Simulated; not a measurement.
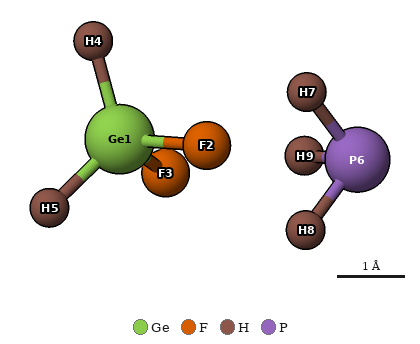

Fig. 1: The structure as given in the input (ball-and-stick view, seen at a tilt; atoms are numbered from 1 in the order of the input). Sticks mark near contacts.

**Run report: GePH$_{5}$F$_{2}$, nudged elastic band**

- system: GePH$_{5}$F$_{2}$
- method: RKS B3LYP/def2-SVP

It belongs to a series of runs on one base structure; here: band between the two ends. Figures and captions count atoms from 1; the log counts them from 0 in places.

The input:
```yaml
crystal:
  periodic: [false, false, false]
  atoms:
    - { symbol: Ge, position_ang: [0.955131, -0.149055, -0.719403] }
    - { symbol: F, position_ang: [-0.290785, 0.098358, 0.471127] }
    - { symbol: F, position_ang: [2.434045, 0.269994, 0.086195] }
    - { symbol: H, position_ang: [0.726938, 0.859829, -1.849316] }
    - { symbol: H, position_ang: [0.999165, -1.645069, -1.04434] }
    - { symbol: P, position_ang: [-3.576996, 0.116134, 2.596372] }
    - { symbol: H, position_ang: [-4.380742, 0.32628, 1.43098] }
    - { symbol: H, position_ang: [-3.715739, -1.305961, 2.525997] }
    - { symbol: H, position_ang: [-2.355316, 0.117391, 1.855088] }
basis:
  gaussian: { orbitals: def2-SVP }
hamiltonian:
  xc: b3lyp
neb:
  order_check: false
  images: 4
  f_tol: 0.03
  max_iterations: 60
  climbing: false
  final_atoms:
    - { symbol: Ge, position_ang: [-0.638843, -0.48953479, -0.37342034] }
    - { symbol: F, position_ang: [-0.5164361, 1.59631437, 2.10165683] }
    - { symbol: F, position_ang: [0.46416088, -0.48338015, 1.04537588] }
    - { symbol: H, position_ang: [-0.27827074, 0.7907957, -1.14409857] }
    - { symbol: H, position_ang: [-0.22928945, -1.76628483, -1.13078991] }
    - { symbol: P, position_ang: [-2.84331189, -0.52565716, 0.35666034] }
    - { symbol: H, position_ang: [-2.62629335, -1.67260969, 1.18142315] }
    - { symbol: H, position_ang: [-2.53810764, 0.40965278, 1.39029575] }
    - { symbol: H, position_ang: [0.00209229, 0.82860477, 1.92559686] }
  initial_path:
    images:
      - { positions_ang: [[0.955131, -0.149055, -0.719403], [-0.290785, 0.098358, 0.471127], [2.434045, 0.269994, 0.086195], [0.726938, 0.859829, -1.849316], [0.999165, -1.645069, -1.04434], [-3.576996, 0.116134, 2.596372], [-4.380742, 0.32628, 1.43098], [-3.715739, -1.305961, 2.525997], [-2.355316, 0.117391, 1.855088]] }
      - { positions_ang: [[0.58267042, -0.12349736, -0.42061034], [-0.1899347, 0.07184297, 1.10396521], [2.10947271, 0.08378507, -0.13916401], [0.18650803, 0.98875748, -1.34283638], [0.29812187, -1.52310145, -0.80306034], [-3.12042771, 0.1024074, 1.85942366], [-3.91687514, -0.12805324, 0.84909622], [-3.24898919, -0.88883216, 2.3663071], [-1.90484529, 0.10459228, 1.87957889]] }
      - { positions_ang: [[0.21020984, -0.09793972, -0.12181769], [-0.08908441, 0.04532795, 1.73680343], [1.78490043, -0.10242386, -0.36452303], [-0.35392193, 1.11768596, -0.83635677], [-0.40292127, -1.4011339, -0.56178067], [-2.66385942, 0.08868079, 1.12247531], [-3.45300827, -0.58238647, 0.26721245], [-2.78223939, -0.47170331, 2.20661719], [-1.45437459, 0.09179356, 1.90406978]] }
      - { positions_ang: [[-0.10858496, -0.16603567, -0.05262116], [-0.13421463, 0.34491922, 2.06290939], [1.3909236, -0.25309869, -0.17268685], [-0.55496368, 1.1038793, -0.69531328], [-0.64861216, -1.42537706, -0.57907066], [-2.5171226, -0.03967744, 0.67453298], [-3.10211854, -0.98216441, 0.21730108], [-2.54671312, -0.12858056, 1.97947694], [-0.98289293, 0.23403631, 1.91817155]] }
      - { positions_ang: [[-0.37371398, -0.32778523, -0.21302075], [-0.32532536, 0.9706168, 2.08228311], [0.92754224, -0.36823942, 0.43634452], [-0.41661721, 0.9473375, -0.91970592], [-0.4389508, -1.59583095, -0.85493028], [-2.68021724, -0.2826673, 0.51559666], [-2.86420595, -1.32738705, 0.69936211], [-2.54241038, 0.14053611, 1.68488634], [-0.49040032, 0.53132054, 1.92188421]] }
      - { positions_ang: [[-0.638843, -0.48953479, -0.37342034], [-0.5164361, 1.59631437, 2.10165683], [0.46416088, -0.48338015, 1.04537588], [-0.27827074, 0.7907957, -1.14409857], [-0.22928945, -1.76628483, -1.13078991], [-2.84331189, -0.52565716, 0.35666034], [-2.62629335, -1.67260969, 1.18142315], [-2.53810764, 0.40965278, 1.39029575], [0.00209229, 0.82860477, 1.92559686]] }
```

Launch command:
```bash
dft run input.yaml --threads 2 --pin off --max-ram 3072MiB --backend cpu --events-out ev --progress --plain --runs-dir out
```

Output:
```
Engine: dft, aarch64-unknown-linux-gnu
Functional definition: B3LYP
  parameter a0 = 0.2
  parameter ax = 0.72
  parameter ac = 0.81
  exchange = (1 - a0 - ax)*slater_x + ax*b88_x + a0*exact_x
  correlation = (1 - ac)*vwn_rpa_c + ac*lyp_c
1067 factors; integrals over basis functions are off by at most 3.1e-4 eV
mean field evaluation 1: about -71307.5207 eV, gradient 4.8e1 eV
mean field evaluation 2: about -71299.7725 eV, gradient 8.7e1 eV
mean field evaluation 4: about -71311.0517 eV, gradient 1.7e0 eV
mean field evaluation 8: about -71311.0648 eV, gradient 5.9e-2 eV
mean field -71311.06483846 eV, -2620.6332964374 hartree, gradient 3.6e-5 eV, S^2 0.000000; 0 other end points of the search recorded, 0 dependent functions left out
the calculation of the forces begins
reference -71311.06512118 eV, -2620.6333068273 hartree; 35, 35 occupied and 68, 68 virtual orbitals, 1067 factors
1067 factors; integrals over basis functions are off by at most 1.3e-3 eV
mean field evaluation 16: about -71307.8877 eV, gradient 4.5e1 eV
mean field -71310.83244229 eV, -2620.6247560359 hartree, gradient 4.5e-5 eV, S^2 0.000000; 0 other end points of the search recorded, 0 dependent functions left out
[... from here on the field's lines of each further geometry are left out, up to the last ...]
NEB iter   1: max|band force component| = 1.541e2 eV/Å  barrier→ = 26.9773 eV  barrier← = 26.7449 eV  Δτ_max = 0.1981 Å  (150 SCF iters)
NEB iter   2: max|band force component| = 1.901e1 eV/Å  barrier→ = 4.4610 eV  barrier← = 4.2286 eV  Δτ_max = 0.2000 Å  (114 SCF iters)
NEB iter   3: max|band force component| = 1.245e1 eV/Å  barrier→ = 2.4602 eV  barrier← = 2.2278 eV  Δτ_max = 0.2000 Å  (117 SCF iters)
NEB iter   4: max|band force component| = 4.520e0 eV/Å  barrier→ = 2.1861 eV  barrier← = 1.9537 eV  Δτ_max = 0.2000 Å  (113 SCF iters)
NEB iter   5: max|band force component| = 2.589e0 eV/Å  barrier→ = 2.2093 eV  barrier← = 1.9769 eV  Δτ_max = 0.2000 Å  (105 SCF iters)
NEB iter   6: max|band force component| = 1.401e0 eV/Å  barrier→ = 2.0011 eV  barrier← = 1.7687 eV  Δτ_max = 0.2000 Å  (108 SCF iters)
NEB iter   7: max|band force component| = 1.479e0 eV/Å  barrier→ = 1.7553 eV  barrier← = 1.5229 eV  Δτ_max = 0.1001 Å  (113 SCF iters)
NEB iter   8: max|band force component| = 8.176e-1 eV/Å  barrier→ = 1.6321 eV  barrier← = 1.3997 eV  Δτ_max = 0.1002 Å  (107 SCF iters)
NEB iter   9: max|band force component| = 8.533e-1 eV/Å  barrier→ = 1.5040 eV  barrier← = 1.2716 eV  Δτ_max = 0.1008 Å  (108 SCF iters)
NEB iter  10: max|band force component| = 4.837e-1 eV/Å  barrier→ = 1.3853 eV  barrier← = 1.1529 eV  Δτ_max = 0.0999 Å  (107 SCF iters)
NEB iter  11: max|band force component| = 2.731e-1 eV/Å  barrier→ = 1.2712 eV  barrier← = 1.0388 eV  Δτ_max = 0.1007 Å  (104 SCF iters)
NEB iter  12: max|band force component| = 4.533e-1 eV/Å  barrier→ = 1.1980 eV  barrier← = 0.9656 eV  Δτ_max = 0.0503 Å  (109 SCF iters)
NEB iter  13: max|band force component| = 2.903e-1 eV/Å  barrier→ = 1.1499 eV  barrier← = 0.9175 eV  Δτ_max = 0.1011 Å  (105 SCF iters)
NEB iter  14: max|band force component| = 2.855e-1 eV/Å  barrier→ = 1.0514 eV  barrier← = 0.8190 eV  Δτ_max = 0.1011 Å  (102 SCF iters)
NEB iter  15: max|band force component| = 2.006e-1 eV/Å  barrier→ = 0.9410 eV  barrier← = 0.7086 eV  Δτ_max = 0.1011 Å  (105 SCF iters)
NEB iter  16: max|band force component| = 1.434e-1 eV/Å  barrier→ = 0.8741 eV  barrier← = 0.6417 eV  Δτ_max = 0.1011 Å  (105 SCF iters)
NEB iter  17: max|band force component| = 1.387e-1 eV/Å  barrier→ = 0.8279 eV  barrier← = 0.5955 eV  Δτ_max = 0.1012 Å  (106 SCF iters)
NEB iter  18: max|band force component| = 1.231e-1 eV/Å  barrier→ = 0.7988 eV  barrier← = 0.5664 eV  Δτ_max = 0.1017 Å  (109 SCF iters)
NEB iter  19: max|band force component| = 1.084e-1 eV/Å  barrier→ = 0.7848 eV  barrier← = 0.5524 eV  Δτ_max = 0.0576 Å  (109 SCF iters)
NEB iter  20: max|band force component| = 1.108e-1 eV/Å  barrier→ = 0.7868 eV  barrier← = 0.5544 eV  Δτ_max = 0.0291 Å  (111 SCF iters)
NEB iter  21: max|band force component| = 8.796e-2 eV/Å  barrier→ = 0.7854 eV  barrier← = 0.5530 eV  Δτ_max = 0.0290 Å  (102 SCF iters)
NEB iter  22: max|band force component| = 6.052e-2 eV/Å  barrier→ = 0.7848 eV  barrier← = 0.5524 eV  Δτ_max = 0.0276 Å  (106 SCF iters)
NEB iter  23: max|band force component| = 4.682e-2 eV/Å  barrier→ = 0.7833 eV  barrier← = 0.5509 eV  Δτ_max = 0.0276 Å  (97 SCF iters)
NEB iter  24: max|band force component| = 3.720e-2 eV/Å  barrier→ = 0.7829 eV  barrier← = 0.5505 eV  Δτ_max = 0.0249 Å  (105 SCF iters)
NEB iter  25: max|band force component| = 3.411e-2 eV/Å  barrier→ = 0.7834 eV  barrier← = 0.5510 eV  Δτ_max = 0.0210 Å  (102 SCF iters)
the calculation of the forces begins
reference -71310.74735825 eV, -2620.6216292551 hartree; 35, 35 occupied and 68, 68 virtual orbitals, 1066 factors
1068 factors; integrals over basis functions are off by at most 1.5e-3 eV
mean field evaluation 768: about -71306.9998 eV, gradient 4.6e1 eV
mean field -71310.28059406 eV, -2620.6044759874 hartree, gradient 7.8e-6 eV, S^2 0.000000; 1 other end points of the search recorded, 0 dependent functions left out
the calculation of the forces begins
reference -71310.28082682 eV, -2620.6044845412 hartree; 35, 35 occupied and 68, 68 virtual orbitals, 1068 factors
NEB iter  26: max|band force component| = 2.350e-2 eV/Å  barrier→ = 0.7842 eV  barrier← = 0.5518 eV  Δτ_max = 0.0000 Å  (210 SCF iters)
```

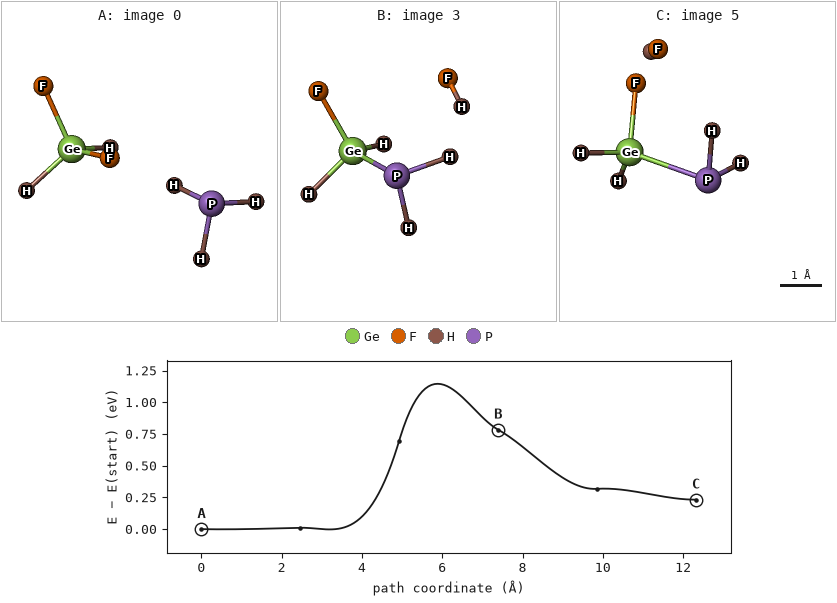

Fig. 2: Images of the last band (counted from 0; ball-and-stick, seen at a tilt) above the energy along the path; the line is a cubic interpolation that uses the forces. The highest image is number 3, 0.784 eV above the start and 0.552 eV above the end; the end lies 0.232 eV above the start. The path is 12.32 Å long. The band converged in 26 iterations.

```
Total energy: -71310.28082682 eV, -2620.6044845412 hartree
Atom 0 at    -0.449468    -0.040215    -0.347706 Å, force    -0.084847     0.013422    -0.043423 eV/Å
Atom 1 at     0.022725    -0.851779     2.494607 Å, force    -0.048657    -0.011571     0.090335 eV/Å
Atom 2 at     0.867268     1.061621    -0.012271 Å, force    -0.029936     0.006217     0.035560 eV/Å
Atom 3 at    -0.777400     0.153263    -1.842453 Å, force     0.029817     0.015952    -0.074443 eV/Å
Atom 4 at     0.066910    -1.459082    -0.060149 Å, force    -0.076362     0.024108     0.032296 eV/Å
Atom 5 at    -2.389976     0.792958     0.714326 Å, force     0.005201     0.007543    -0.047232 eV/Å
Atom 6 at    -3.220202    -0.134285     0.008881 Å, force    -0.001869    -0.002262    -0.016959 eV/Å
Atom 7 at    -2.417268     0.006565     1.913690 Å, force     0.097634    -0.010842    -0.040499 eV/Å
Atom 8 at    -0.906888    -0.841143     2.483776 Å, force     0.109019    -0.042568     0.064365 eV/Å
Dipole moment:    -0.633485    -0.397597    -0.044420 e Å
this run last wrote the band of iteration 26 to [file]
```

The last band as extended XYZ (Å, eV, eV/Å):
```
9
Properties=species:S:1:pos:R:3:forces:R:3 image=0 energy=-71311.06484
Ge    0.9551   -0.1491   -0.7194    0.0011   0.0086   0.0102
F    -0.2908    0.0984    0.4711    0.0093  -0.0016  -0.0108
F     2.4340    0.2700    0.0862   -0.0142  -0.0036  -0.0066
H     0.7269    0.8598   -1.8493    0.0025  -0.0058   0.0068
H     0.9992   -1.6451   -1.0443    0.0010   0.0022  -0.0003
P    -3.5770    0.1161    2.5964    0.0065  -0.0003  -0.0188
H    -4.3807    0.3263    1.4310    0.0059  -0.0011   0.0104
H    -3.7157   -1.3060    2.5260    0.0009   0.0020   0.0009
H    -2.3553    0.1174    1.8551   -0.0130  -0.0004   0.0082
9
Properties=species:S:1:pos:R:3:forces:R:3 image=1 energy=-71311.05408
Ge    0.6307   -0.2565   -0.3883   -0.0016  -0.0011   0.0031
F     0.3357   -0.2083    1.3270    0.0010   0.0002  -0.0052
F     2.1659    0.5243   -0.5975    0.0065   0.0015  -0.0016
H    -0.4350    0.6064   -1.0701    0.0022  -0.0006  -0.0034
H     0.7830   -1.7245   -0.7955    0.0038  -0.0021  -0.0003
P    -3.4551    0.3488    2.0206   -0.0036  -0.0009   0.0053
H    -3.5694    0.1991    0.6015   -0.0038   0.0034   0.0019
H    -3.6299   -1.0506    2.2571   -0.0022  -0.0031  -0.0005
H    -2.0302    0.2492    1.9979   -0.0024   0.0027   0.0006
9
Properties=species:S:1:pos:R:3:forces:R:3 image=2 energy=-71310.36767
Ge    0.1890   -0.3481   -0.1680    0.4089  -0.2384   0.1424
F     0.2191   -0.8251    1.5385    0.0975   0.1495  -0.5601
F     1.3079    0.9711   -0.1423    0.2749  -0.0414  -0.1101
H    -0.9935    0.2381   -0.9673   -0.0948  -0.0843   0.5369
H     0.6613   -1.6631   -0.7534    0.4214  -0.1582  -0.3469
P    -2.5223    0.6504    1.3566   -0.0914  -0.1165   0.3116
H    -3.1532   -0.1318    0.3321    0.0554  -0.0769   0.1602
H    -3.3438    0.1524    2.3868   -0.6213   0.1359   0.2740
H    -1.5688   -0.3561    1.7697   -0.4507   0.4303  -0.4079
9
Properties=species:S:1:pos:R:3:forces:R:3 image=3 energy=-71310.28059
Ge   -0.4495   -0.0402   -0.3477   -0.0848   0.0134  -0.0434
F     0.0227   -0.8518    2.4946   -0.0487  -0.0116   0.0903
F     0.8673    1.0616   -0.0123   -0.0299   0.0062   0.0356
H    -0.7774    0.1533   -1.8425    0.0298   0.0160  -0.0744
H     0.0669   -1.4591   -0.0601   -0.0764   0.0241   0.0323
P    -2.3900    0.7930    0.7143    0.0052   0.0075  -0.0472
H    -3.2202   -0.1343    0.0089   -0.0019  -0.0023  -0.0170
H    -2.4173    0.0066    1.9137    0.0976  -0.0108  -0.0405
H    -0.9069   -0.8411    2.4838    0.1090  -0.0426   0.0644
9
Properties=species:S:1:pos:R:3:forces:R:3 image=4 energy=-71310.74712
Ge   -0.6622   -0.2995   -0.5059    0.0110   0.0123   0.0068
F    -0.3791    0.1890    2.9668    0.0078   0.0001  -0.0047
F     0.4749    0.5529    0.5895   -0.0063  -0.0012  -0.0179
H    -0.3573    0.3456   -1.8709   -0.0048  -0.0082   0.0009
H    -0.2167   -1.7742   -0.4560    0.0065   0.0027   0.0071
P    -2.8130    0.1543    0.3078    0.0049   0.0036   0.0051
H    -3.0879   -1.2334    0.5188   -0.0008   0.0041  -0.0037
H    -2.2556    0.3215    1.6135   -0.0027  -0.0025   0.0012
H     0.0928    0.4317    2.1891   -0.0157  -0.0109   0.0052
9
Properties=species:S:1:pos:R:3:forces:R:3 image=5 energy=-71310.83244
Ge   -0.6388   -0.4895   -0.3734    0.0077  -0.0022   0.0056
F    -0.5164    1.5963    2.1017    0.0083  -0.0122  -0.0033
F     0.4642   -0.4834    1.0454   -0.0027  -0.0071  -0.0083
H    -0.2783    0.7908   -1.1441    0.0010   0.0033  -0.0023
H    -0.2293   -1.7663   -1.1308    0.0000  -0.0016  -0.0027
P    -2.8433   -0.5257    0.3567   -0.0113  -0.0048   0.0058
H    -2.6263   -1.6726    1.1814    0.0008  -0.0009  -0.0033
H    -2.5381    0.4097    1.3903    0.0078   0.0039  -0.0033
H     0.0021    0.8286    1.9256   -0.0115   0.0214   0.0119
```

Key numbers:

```tsv
quantity	value
outcome	converged
highest image above the start	0.784 eV
highest image above the end	0.552 eV
hardware	2 threads of Arm Neoverse V2, 24 GiB of memory available, shared host
wall time	3.5 min (CPU time 6.8 min)
peak memory	0.24 GiB
```

Remarks:

Whether the highest image is a saddle point, and of what order, was not checked.
